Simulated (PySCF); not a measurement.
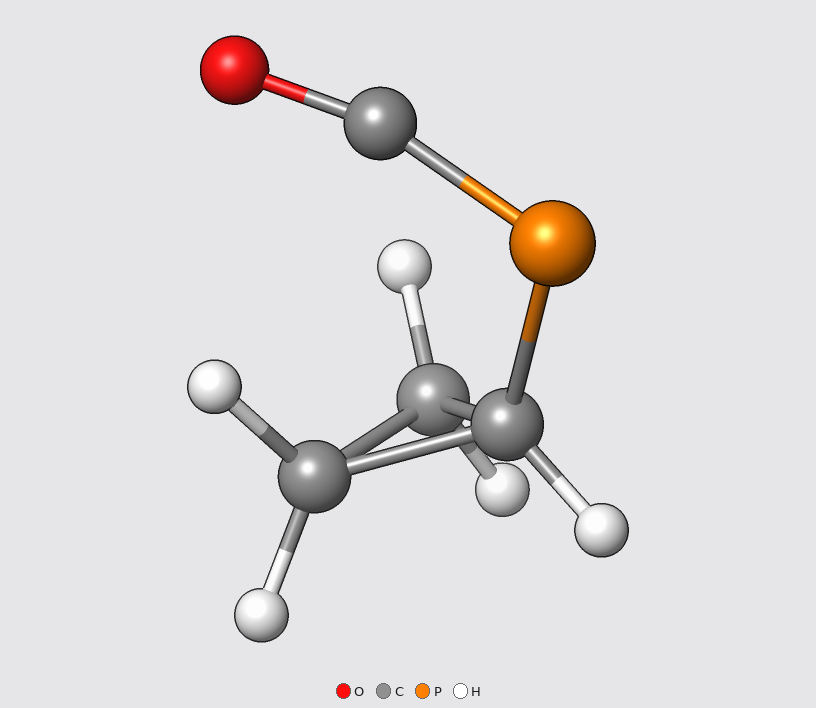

Geometry: a distorted geometry made from a computed GFN2-xTB structure, not a minimum. Properties computed with B3LYP/def2-SVPD, gas phase (PySCF 2.14.0). Excitations: vertical, linear response.

Predict the main results.

The species is C₄H₅OP (`O=C=PC1CC1`).
- dipole moment: 2.26 D
- HOMO energy (Kohn–Sham orbital): −6.38 eV
- LUMO energy (Kohn–Sham orbital): −2.52 eV
- HOMO–LUMO gap: 3.86 eV
- mean static polarisability: 76.2 bohr³
- lowest vertical singlet excitation: 2.39 eV
- its oscillator strength: 0.000
- brightest of the 5 lowest singlets: 5.61 eV
- its oscillator strength: 0.06

The TDDFT B3LYP/def2-SVPD run behind this (11 atoms in its input) took 37 s on one thread (processor not recorded).
